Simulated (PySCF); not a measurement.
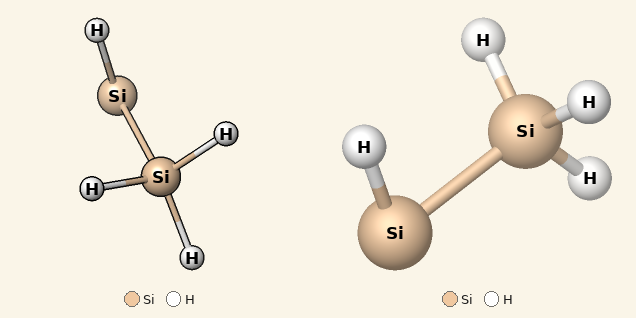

Both panels show the same species.

Computed geometry: PBE0-D4/def2-TZVP optimisation. No frequency run is at hand to confirm it as a minimum.

Identify the structure.

The molecule is Si₂H₄. The point group is Cs. Coordination: 1 Si bent; 1 Si tetrahedral.

A run of the PBE0-D4/def2-TZVP relaxation behind this (6 atoms in its input) took 15 s on 4 threads of Arm Neoverse V1. The host was shared with other jobs.
